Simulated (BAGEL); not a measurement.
**BCl2F (dichlorofluoroborane): HF/6-31G(d) (density fitting with cc-pvqz-jkfit, spherical functions)**

Aim: the vertical ionisation energy of BCl2F (dichlorofluoroborane) at HF/6-31G* (density fitting with cc-pvqz-jkfit, spherical functions), from 2 runs. 

The calculation is run with BAGEL 1.2.2.

2 further runs of the same task are left out: 2 set aside as unsound or not needed.

### 1 Starting point

The species is BCl2F (4 atoms), meant as a singlet with charge 0. SMILES: `FB(Cl)Cl`. The shape is that of a PBE0-D4/def2-TZVP optimisation.

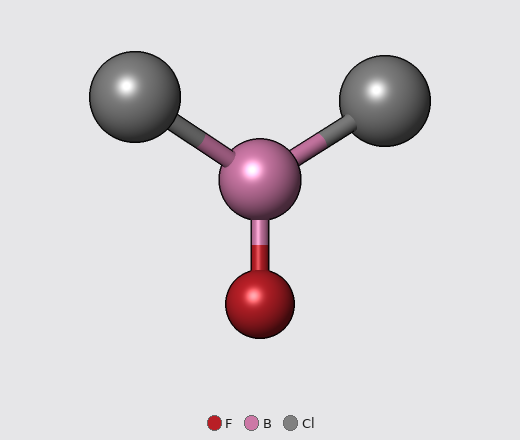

Viewed from a chosen angle; fluorine red, boron pink, chlorine grey.

### 2 A single-point energy at HF/6-31G(d) (density fitting with cc-pvqz-jkfit, spherical functions)

input.json

```json
{ "bagel" : [

{
  "title" : "molecule",
  "basis" : "6-31gs.json",
  "df_basis" : "cc-pvqz-jkfit",
  "angstrom" : true,
  "geometry" : [
    { "atom" : "F", "xyz" : [    0.114370,   -1.165320,   -0.781190 ] },
    { "atom" : "B", "xyz" : [    0.007910,   -0.080610,   -0.054040 ] },
    { "atom" : "Cl", "xyz" : [   -1.549540,    0.373780,    0.571420 ] },
    { "atom" : "Cl", "xyz" : [    1.427260,    0.872140,    0.263810 ] }
  ]
},
{
  "title" : "hf"
},
{
  "title" : "print",
  "file" : "orbitals.molden",
  "orbitals" : true
}

]}
```

The basis set 6-31G* is read from a file made from the Basis Set Exchange's data (not shown).

Command:

```bash
BAGEL_NUM_THREADS=1 BAGEL input.json > input.out
```

Standard output:

```text
* using 1 threads per process

  ===============================================================
  ===============================================================

  *** Geometry ***

  { "atom" : "F", "xyz" : [      0.216128,     -2.202136,     -1.476235 ] },
  { "atom" : "B", "xyz" : [      0.014948,     -0.152331,     -0.102121 ] },
  { "atom" : "Cl", "xyz" : [     -2.928206,      0.706342,      1.079827 ] },
  { "atom" : "Cl", "xyz" : [      2.697131,      1.648106,      0.498529 ] },

  Number of auxiliary basis functions:      508

  Since a DF basis is specified, we compute 2- and 3-index integrals:
    o Being stored without compression. Storage requirement is 0.017 GB

  Number of basis functions:       64
  Number of electrons      :       48

    * METHOD: MOLECULE                             0.19

  *** RHF ***

  === Nuclear Repulsion ===
   181.6690727857

      * DIIS with orbital gradients will be used.

  === RHF iteration (6-31gs.json) ===
      0      -1043.11787530          0.01823643           0.04
      1      -1043.19208669          0.01179759           0.04
      2      -1043.22701736          0.00114386           0.04
      3      -1043.22774357          0.00021798           0.04
      4      -1043.22777283          0.00007261           0.04
      5      -1043.22777558          0.00001905           0.04
      6      -1043.22777586          0.00000532           0.04
      7      -1043.22777588          0.00000108           0.04
      8      -1043.22777588          0.00000038           0.04
      9      -1043.22777588          0.00000015           0.04
     10      -1043.22777588          0.00000004           0.04
     11      -1043.22777588          0.00000001           0.04
     12      -1043.22777588          0.00000000           0.04
    * SCF iteration converged.

    * Permanent dipole moment:
           (    0.001152,    -0.011715,    -0.007847) a.u.

    * METHOD: HF                                   0.61

    * METHOD: PRINT                                0.01

  ===============================================================
```

Run time: 0.96 s. Hardware: 1 thread of Arm Neoverse V2, shared host; peak memory 0.092 GiB.

### 3 The doublet cation

input.json

```json
{ "bagel": [

{
  "title": "molecule",
  "basis": "6-31gs.json",
  "df_basis": "cc-pvqz-jkfit",
  "angstrom": true,
  "geometry": [
    { "atom": "F", "xyz": [       0.114370,      -1.165320,      -0.781190 ] },
    { "atom": "B", "xyz": [       0.007910,      -0.080610,      -0.054040 ] },
    { "atom": "Cl", "xyz": [      -1.549540,       0.373780,       0.571420 ] },
    { "atom": "Cl", "xyz": [       1.427260,       0.872140,       0.263810 ] }
  ]
},

{
  "title": "uhf",
  "charge": 1,
  "nopen": 1
},

{
  "title": "print",
  "file": "orbitals.molden",
  "orbitals": true
}

]}
```

The basis set 6-31G* is read from a file made from the Basis Set Exchange's data (not shown).

Command:

```bash
BAGEL_NUM_THREADS=1 BAGEL input.json > input.out
```

Standard output:

```text
* using 1 threads per process

  ===============================================================
  ===============================================================

  *** Geometry ***

  { "atom" : "F", "xyz" : [      0.216128,     -2.202136,     -1.476235 ] },
  { "atom" : "B", "xyz" : [      0.014948,     -0.152331,     -0.102121 ] },
  { "atom" : "Cl", "xyz" : [     -2.928206,      0.706342,      1.079827 ] },
  { "atom" : "Cl", "xyz" : [      2.697131,      1.648106,      0.498529 ] },

  Number of auxiliary basis functions:      508

  Since a DF basis is specified, we compute 2- and 3-index integrals:
    o Being stored without compression. Storage requirement is 0.017 GB

  Number of basis functions:       64
  Number of electrons      :       48

    * METHOD: MOLECULE                             0.19

  *** Open-shell HF ***

  === Nuclear Repulsion ===
   181.6690727857

      * DIIS with orbital gradients will be used.

  === UHF iteration (6-31gs.json) ===
      0      -1042.64927632          0.04081161           0.08
      1      -1042.73981562          0.02745971           0.08
      2      -1042.76935116          0.01747008           0.08
      3      -1042.78907908          0.00081162           0.08
      4      -1042.78938388          0.00024328           0.08
      5      -1042.78941964          0.00008764           0.08
      6      -1042.78943273          0.00004824           0.08
      7      -1042.78943689          0.00002957           0.08
      8      -1042.78943851          0.00001659           0.08
      9      -1042.78943916          0.00000746           0.08
     10      -1042.78943928          0.00000329           0.08
     11      -1042.78943929          0.00000162           0.08
     12      -1042.78943929          0.00000045           0.08
     13      -1042.78943930          0.00000019           0.08
     14      -1042.78943930          0.00000010           0.08
     15      -1042.78943930          0.00000007           0.08
     16      -1042.78943930          0.00000006           0.08
     17      -1042.78943930          0.00000005           0.08
     18      -1042.78943930          0.00000006           0.08
     19      -1042.78943930          0.00000005           0.08
     20      -1042.78943930          0.00000004           0.08
     21      -1042.78943930          0.00000002           0.08
     22      -1042.78943930          0.00000001           0.08
     23      -1042.78943930          0.00000001           0.08
    * SCF iteration converged.

    * S^2 (UHF) is 0.7806

    * Permanent dipole moment:
           (    0.052820,    -0.538181,    -0.360772) a.u.

    * METHOD: UHF                                  2.02

    * METHOD: PRINT                                0.01

  ===============================================================
```

Wall time 2.4 s (1 thread of Arm Neoverse V2, shared host); peak memory 0.092 GiB.

### 4 What came out

Level: HF/6-31G* (density fitting with cc-pvqz-jkfit, spherical functions).

| quantity | value |
| --- | --- |
| singlet BCl2F: total energy | -1043.22778 Eh |
| singlet BCl2F: dipole moment | 0.04 D |
| singlet BCl2F: HOMO energy | -12.86 eV |
| singlet BCl2F: LUMO energy | 3.15 eV |
| singlet BCl2F: HOMO–LUMO gap | 16.00 eV |
| doublet cation: total energy | -1042.78944 Eh |
| doublet cation: ⟨S²⟩ | 0.781 |
| vertical ionisation energy (to the doublet cation) | 11.928 eV |

The vertical ionisation energy comes to 11.93 eV (1151 kJ/mol). The negative HOMO energy of the first species, 12.86 eV, lies 0.93 eV above that difference.
